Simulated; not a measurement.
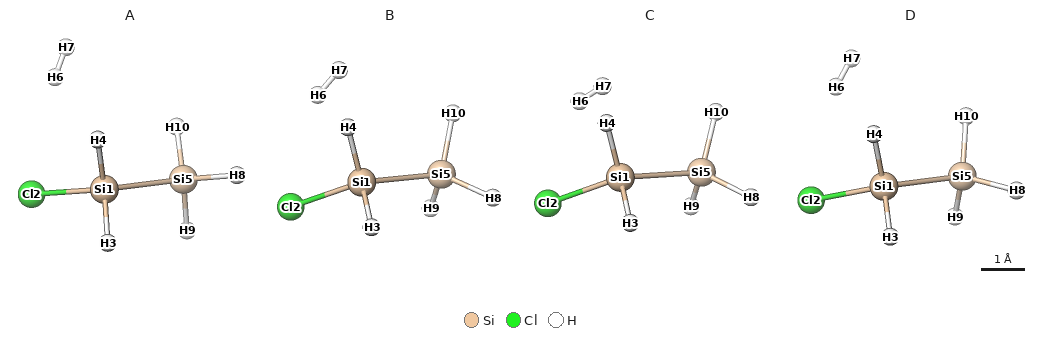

4 geometries from one relaxation of Si₂H₇Cl, in shuffled order. Style: ball-and-stick. Shown from a free direction.

The run was meant to prepare an end point of a later path (reaction) calculation, from a guessed geometry; whether the relaxed structure still is that end point isn't judged here.

Computed with an electronic-structure code, RKS PBE0-D4/def2-SVP. Settings: no spin polarisation; force threshold 0.03 eV/Å; at most 50 steps.

Put them in the order of the run, from the start to the converged end.

C, B, D, A. They are steps 0, 4, 8, 17, at +4.61 kcal/mol, +0.88 kcal/mol, +0.38 kcal/mol relative to the last. H7 moves most after the best rigid fit: 1.11 Å. By element the largest moves are H 1.11 Å, Si 0.31 Å, Cl 0.23 Å. Some distances before and after: H6–H7 0.703 → 0.761 Å, Si1–Cl2 2.113 → 2.084 Å, Si1–Si5 2.353 → 2.342 Å. Among the angles between lasting bonds that change: H3–Si1–Si5 108.5° → 111.8°, Cl2–Si1–Si5 110.7° → 107.6°, Si1–Si5–H10 112.2° → 109.5°. Among other motions, groups turn about Si1–Si5 by about 40°. After 16 accepted moves (17 points after the start) the energy has fallen by 4.61 kcal/mol. The largest force component goes from 2.2 to 0.015 eV/Å. The line search rejected the trial step at point 3 of the run, counted from 0.

Limits of the set-up: the start holds two separate molecules, 2.5 Å apart at their closest, whose relative position is a soft coordinate.

The PBE0-D4/def2-SVP relaxation behind this (10 atoms in its input) needed 11 s of wall time on 2 threads of AMD EPYC 9R45 (Zen 5), with a peak memory of 0.2 GiB. Launch command: `dft run input.yaml --threads 2 --pin off --max-ram 3072MiB --backend cpu --events-out ev --progress --plain --runs-dir out`. The host was shared with other jobs. The program was a development build.
